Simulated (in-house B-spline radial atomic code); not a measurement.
# Sr⁷⁺: symmetry-violating constants of one valence electron

Aim: for Sr⁷⁺, one electron outside the core [Ar] 3d10 4s2, the dipole amplitudes that the weak charge of the nucleus induces, the enhancement of an electron EDM and the field-shift constants, at three levels.

Method: Dirac-Hartree-Fock, RPA and Brueckner orbitals, sums over states, B-spline basis. Code: an in-house B-spline radial atomic code, version 1.

## (1) The system

* element: strontium (Z = 38)
* charge: +7
* closed core: [Ar] 3d10 4s2
* nucleus: mass number 88, rms radius 4.224 fm

## (2) The run

Settings of the run, as the program recorded them:

```ini
basis_form = 2
Z = 38
core_configuration = [Ar] 3d10 4s2
rms_radius = 4.224
mass_number = 88
speed_of_light = 137.035999084
box_radius = 8.75
lmax = 6
intervals = 62
virtual_cutoff = 2888.0
```

Command:

```console
python run_mb.py task.json out
```

The settings stand in task.json.

Main fields of the result record, rounded:

```text
status: converged
levels_used [hartree]:
  5s1/2: [-2.547481, -2.567881]
  6s1/2: [-1.536776, -1.54453]
  7s1/2: [-0.9984229, -1.003307]
  4p1/2: [-4.42957, -4.479141]
  5p1/2: [-2.252138, -2.2688]
  6p1/2: [-1.394803, -1.401916]
  4p3/2: [-4.368599, -4.41767]
  5p3/2: [-2.231488, -2.247723]
  6p3/2: [-1.384633, -1.391594]
  4d3/2: [-3.136864, -3.208771]
  5d3/2: [-1.780151, -1.796941]
  6d3/2: [-1.15304, -1.160773]
  4d5/2: [-3.128559, -3.197534]
  5d5/2: [-1.776808, -1.793207]
  6d5/2: [-1.15119, -1.158791]
lowest_core_excitation [hartree]: 0.621157
```

Run time: 25 s. Hardware: 1 thread of Arm Neoverse V1, shared host; peak memory 0.26 GiB.

Valence levels (eV):

```
state       DHF  Brueckner   shift
5s1/2  -69.3205   -69.8756  -0.555
6s1/2  -41.8178   -42.0288  -0.211
7s1/2  -27.1685   -27.3014  -0.133
4p1/2  -120.535   -121.884   -1.35
5p1/2  -61.2838   -61.7372  -0.453
6p1/2  -37.9545   -38.1481  -0.194
4p3/2  -118.876   -120.211   -1.34
5p3/2  -60.7219   -61.1636  -0.442
6p3/2  -37.6778   -37.8672  -0.189
```

## (3) Weak-charge mixing

In the record:

```text
pnc:
  - ["6s1/2", "5s1/2", 0.001196, 0.0011808, 0.001196]
  - ["4d3/2", "5s1/2", 0.0048327, 0.0047226, 0.0046528]
  - ["5p1/2", "4p1/2", 0.00068214, 0.0012402, 0.0011881]
  - ["4p3/2", "4p1/2", 0.0038768, 0.0073726, 0.0070051]
  - ["7s1/2", "5s1/2", 0.00059036, 0.00052396, 0.00052965]
```

Size of E1 per unit weak charge (10⁻¹¹ e bohr):

```
pair of states        DHF        RPA  Brueckner + RPA
 6s1/2 – 5s1/2   0.001196   0.001181         0.001196
 4d3/2 – 5s1/2   0.004833   0.004723         0.004653
 5p1/2 – 4p1/2  0.0006821   0.001240         0.001188
 4p3/2 – 4p1/2   0.003877   0.007373         0.007005
 7s1/2 – 5s1/2  0.0005904  0.0005240        0.0005296
```

## (4) T-violating constants

From the result record:

```text
edm:
  - ["5s1/2", 25.171, 32.837, 32.799, -0.12897, -0.16832, -0.16812]
  - ["6s1/2", 42.284, 56.457, 56.808, -0.21666, -0.28935, -0.29113]
  - ["4p1/2", -10.955, -39.97, -37.786, 0.056133, 0.20499, 0.19379]
  - ["5p1/2", -28.736, -38.472, -38.482, 0.14724, 0.1972, 0.19724]
```

Enhancement factor of the electron EDM:

```
state     DHF     RPA  Brueckner + RPA
5s1/2   25.17   32.84            32.80
6s1/2   42.28   56.46            56.81
4p1/2  -10.96  -39.97           -37.79
5p1/2  -28.74  -38.47           -38.48
```

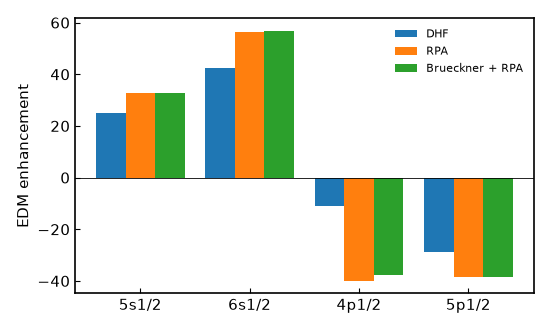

EDM enhancement by state at the three levels.

## (5) Field shifts

From the result record:

```text
field_shift [state, GHz/fm^2 (three levels)]:
  - ["5s1/2", 4.5262, 4.4771, 4.5936]
  - ["6s1/2", 2.1581, 2.1067, 2.1501]
  - ["4p1/2", 0.17853, -2.0876, -2.1117]
  - ["5p1/2", 0.060922, -0.48322, -0.49672]
  - ["4p3/2", 1.0706e-05, -2.2245, -2.253]
  - ["5p3/2", 3.6649e-06, -0.52312, -0.5377]
  - ["4d3/2", -2.7706e-08, -1.5181, -1.5805]
  - ["5d3/2", -1.6942e-08, -0.45698, -0.45949]
  - ["4d5/2", -3.2201e-08, -1.5064, -1.5663]
  - ["5d5/2", -1.8855e-08, -0.45407, -0.45691]
```

Field-shift constants (GHz/fm²):

```
state         DHF      RPA  Brueckner + RPA
5s1/2       4.526    4.477            4.594
6s1/2       2.158    2.107            2.150
4p1/2      0.1785   -2.088           -2.112
5p1/2     0.06092  -0.4832          -0.4967
4p3/2   1.071e-05   -2.224           -2.253
5p3/2   3.665e-06  -0.5231          -0.5377
4d3/2  -2.771e-08   -1.518           -1.581
5d3/2  -1.694e-08  -0.4570          -0.4595
```

## (6) Results

| quantity | value |
| --- | --- |
| E1 (6s1/2 – 5s1/2) per unit weak charge | 0.001196 × 10⁻¹¹ e bohr |
| EDM enhancement, 5s1/2 | 32.80 |
| atomic EDM per C_SP and nucleon, 5s1/2 | -0.1681 × 10⁻²⁰ e cm |
| field shift, 5s1/2 | 4.594 GHz/fm² |

**Reading.** The 6s1/2 – 5s1/2 amplitude changes by -1.3 % from DHF to RPA and by +1.3 % more on Brueckner orbitals. The EDM enhancement of 5s1/2 is 32.8, so in that state the EDM exceeds the electron's own. It is not the lowest valence state computed (4p1/2). These effects come from s and p1/2 electrons at the nucleus and grow steeply with Z. 4p3/2 has no density at the nucleus, so its DHF field shift is near zero; the RPA value, -2.22 GHz/fm², comes from the core's response and has the opposite sign to that of the s states. Breit, QED, the neutron skin and higher orders are left out.
